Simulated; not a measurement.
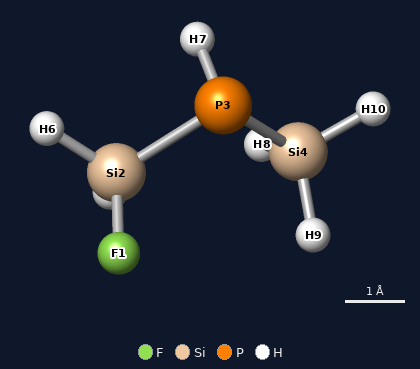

Fig. 1: The structure as given in the input (ball-and-stick view, seen at a tilt; atoms are numbered from 1 in the order of the input).

# Single-point calculation of Si2PH6F

System: Si2PH6F, SMILES F[SiH2]P[SiH3].
Method: RKS M06-2X/x2c-TZVPPall.

The geometry comes from this level: PBE0-D4/def2-TZVP.

## Input file
```yaml
crystal:
  periodic: [false, false, false]
  atoms:
    - {symbol: F, position_ang: [-1.658695, 0.472306, 1.997380]}
    - {symbol: Si, position_ang: [-1.029045, 1.110825, 0.670047]}
    - {symbol: P, position_ang: [1.136821, 0.544894, 0.602251]}
    - {symbol: Si, position_ang: [0.852747, -1.356162, -0.575298]}
    - {symbol: H, position_ang: [-1.834524, 0.606448, -0.471516]}
    - {symbol: H, position_ang: [-1.140688, 2.587845, 0.760963]}
    - {symbol: H, position_ang: [1.362659, 1.362697, -0.540885]}
    - {symbol: H, position_ang: [0.054960, -1.158890, -1.813642]}
    - {symbol: H, position_ang: [0.151812, -2.321307, 0.309621]}
    - {symbol: H, position_ang: [2.187153, -1.899856, -0.936022]}
basis:
  gaussian: {orbitals: x2c-TZVPPall, point_charges: [{charge: 0.50, position_ang: [6.415, 0.386, -0.453]}]}
hamiltonian: {xc: {name: M06-2X}}
output: {forces: true}
```

Run on 2 threads of Arm Neoverse V1, 23 GiB of memory available, shared host.

Command:
```bash
dft run in.yaml --threads 2 --pin off --events-out ev --progress --plain --max-ram 4352MiB
```

## What the program printed
```
Error: YAML parse error: error: line 16 column 19: hamiltonian.xc: no functional is named "M06-2X"; the names, which are not case-sensitive, are SVWN5, SPW92, PBE, PBE0, PBEsol, revPBE, revPBE0, RPBE, rPW86-PBE, HSE06, wPBEh, LC-wPBE, HISS, HF, BLYP, B3LYP, B3LYP5, BHLYP, CAM-B3LYP, r2SCAN, r2SCANh, r2SCAN0, r2SCAN50, B97, wB97, wB97X, wB97X-V, B97M-V, wB97M-V, B2PLYP, B2GP-PLYP, PBE0-DH, PBE-QIDH
  --> <input>:16:19
   |
14 | basis:
15 |   gaussian: {orbitals: x2c-TZVPPall, point_charges: [{charge: 0.50, position_ang: […
16 | hamiltonian: {xc: {name: M06-2X}}
   |                   ^ hamiltonian.xc: no functional is named "M06-2X"; the names, which are not case-sensitive, are SVWN5, SPW92, PBE, PBE0, PBEsol, revPBE, revPBE0, RPBE, rPW86-PBE, HSE06, wPBEh, LC-wPBE, HISS, HF, BLYP, B3LYP, B3LYP5, BHLYP, CAM-B3LYP, r2SCAN, r2SCANh, r2SCAN0, r2SCAN50, B97, wB97, wB97X, wB97X-V, B97M-V, wB97M-V, B2PLYP, B2GP-PLYP, PBE0-DH, PBE-QIDH
17 | output: {forces: true}
   |
```

## Outcome

| quantity | value |
| --- | --- |
| outcome | refused by the program |

## Diagnosis

This input holds a deliberate fault: method. The program refused the input: “YAML parse error: error: line 16 column 19: hamiltonian.xc: no functional is named "M06-2X" …”

Time and hardware: the run behind this (10 atoms in its input) lasted 0.05 s of wall time on 2 threads of Arm Neoverse V1. The machine was shared with other jobs. The program was a development build.
